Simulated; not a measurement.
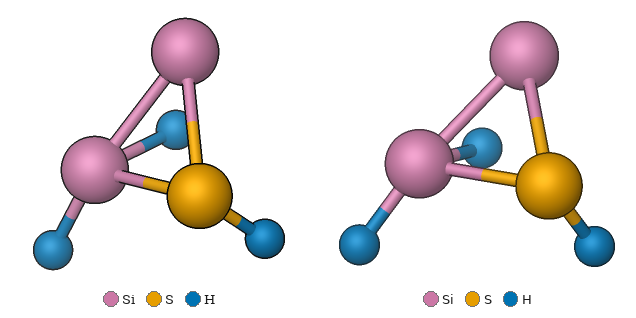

Figure made from data computed with an electronic-structure code.

Both panels show the same species.

The species has charge +1 and is a spin singlet.

Question: Which formula does it have?

Answer: H3SSi2(+), 6 atoms: 3 hydrogen, 1 sulfur and 2 silicon.

Question: What is the point group of this geometry?

Answer: C1.

Question: How many atoms are distinct by symmetry?

Answer: 6: 1 Si, 1 Si, 1 S, 1 H, 1 H, 1 H.

Time and hardware: the PBE0-D4/def2-TZVP run behind this (6 atoms in its input) took 18 s (wall time) on 2 threads of Arm Neoverse V2. The host was shared, and the program was a development build.
